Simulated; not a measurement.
A series of calculations on BNH4OF2

### Relaxation

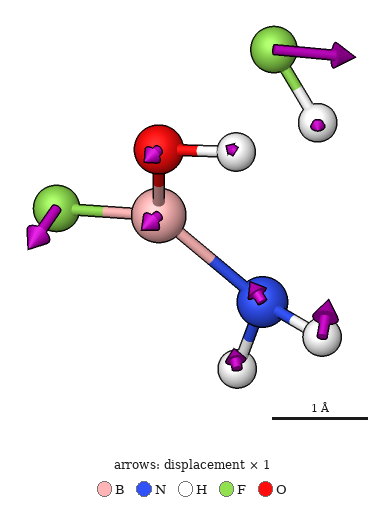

This is a relaxation of BNH$_{4}$OF$_{2}$. The starting structure is drawn; purple arrows show the displacements, at their true length. The two geometries are superimposed by the best rigid fit.

Style: ball-and-stick. Shown from a free direction.

The run was meant to prepare an end point of a later path (reaction) calculation, from a guessed geometry; whether the relaxed structure still is that end point isn't judged here.

Method: RHF/cc-pVDZ. Set-up: no spin polarisation; force threshold 0.03 eV/Å; at most 50 steps.

> Which element moves most?

Fluorine: up to 0.92 Å, against 0.48 Å for hydrogen.

> What happened in the run?

An F atom moves most after the best rigid fit: 0.92 Å. Largest moves by element: F 0.92 Å, H 0.48 Å, B 0.29 Å, N 0.28 Å, O 0.26 Å. Near-neighbour distances that change, for instance: B–N 1.488 → 1.428 Å. The energy falls by 5.33 kcal/mol in 12 accepted moves (14 points after the start). The largest force component goes from 1.8 to 0.023 eV/Å. The line search rejected the trial steps at points 7, 11 of the run, counted from 0.

Limits of the set-up: the start holds two separate molecules, 2.3 Å apart at their closest, whose relative position is a soft coordinate and is computed without a dispersion correction; Hartree-Fock leaves out electron correlation.

### Relaxation

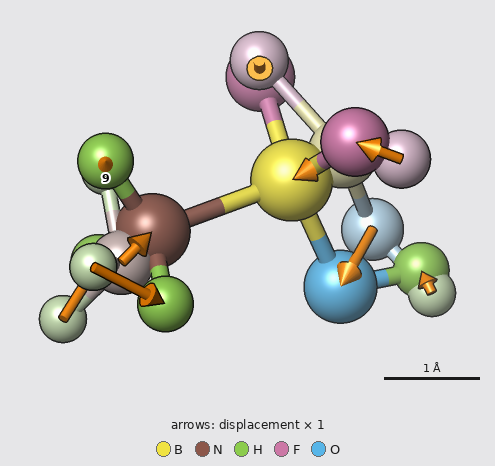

A relaxation of BNH4OF2. The starting structure is drawn faded, the final one solid; orange arrows show the displacements, at their true length. The two geometries are superimposed by the best rigid fit.

The picture is a ball-and-stick view, seen at a tilt.

The run was meant to prepare an end point of a later path (reaction) calculation, from a guessed geometry; whether the relaxed structure still is that end point isn't judged here.

The calculation used RHF/cc-pVDZ. Settings: no spin polarisation; force threshold 0.03 eV/Å; at most 50 steps.

### What happened in the run?

The energy falls by 34.3 kJ/mol in 27 accepted moves (33 points after the start). Largest force component: 1 eV/Å at the start, 0.019 eV/Å at the end. The line search rejected the trial steps at points 2, 12, 15, 21, 24, 32 of the run, counted from 0. An H atom moves most after the best rigid fit: 0.97 Å. By element the largest moves are H 0.97 Å, O 0.88 Å, B 0.63 Å, F 0.54 Å, N 0.48 Å. Some distances before and after: B–N 2.745 → 1.662 Å, B–O 1.337 → 1.401 Å, B–F 1.324 → 1.384 Å, H–N 1.029 → 1.008 Å. New bonds form, among them: B–N (2.74 → 1.66 Å). Bond angles that change, for instance: F–B–F 117.3° → 111.2°, F–B–O 122.6° → 116.5°, O–B–F 119.8° → 116.5°.

Limits of the set-up: Hartree-Fock leaves out electron correlation.

### Path

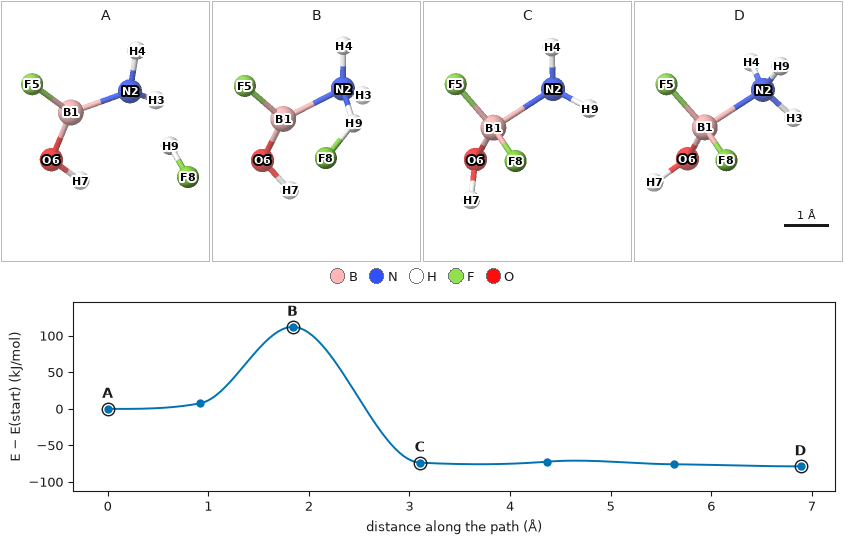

A search for the minimum-energy path of BNH$_{4}$OF$_{2}$ by the nudged elastic band. Images are numbered from 0 (start) to 6 (end). Frames A to D are images 0, 2, 3, 6. A ball-and-stick model, seen at a tilt.

Computed with RHF/cc-pVDZ. Set-up: 5 movable images; climbing image; force threshold 0.05 eV/Å; iteration limit 60; starting path through a guess of the saddle point.

**Describe the mechanism and the energy profile.**

The path has more than one stage, and so few images may leave a stage unresolved. Breaking: F8–H9 (0.91 → 1.16 at the top → 2.61 Å). Forming: B1–F8 (3.43 → 1.84 at the top → 1.38 Å), N2–H9 (1.95 → 1.24 at the top → 1.01 Å). The energy climbs by 112.2 kJ/mol to image 2 and then falls by 190.9 kJ/mol, so the end point sits at −78.6 kJ/mol. The band converged in 38 iterations. The largest component of the band force went from 22 to 0.049 eV/Å. The climbing image converged on the top of the path. Its vibrational analysis gives one imaginary mode (1538i cm⁻¹), as a transition state must have.

Limits of the set-up: Hartree-Fock leaves out electron correlation.

Cost: 4.8 min on 1 thread of Arm Neoverse V1, with other jobs on the host, peak memory 0.16 GiB.
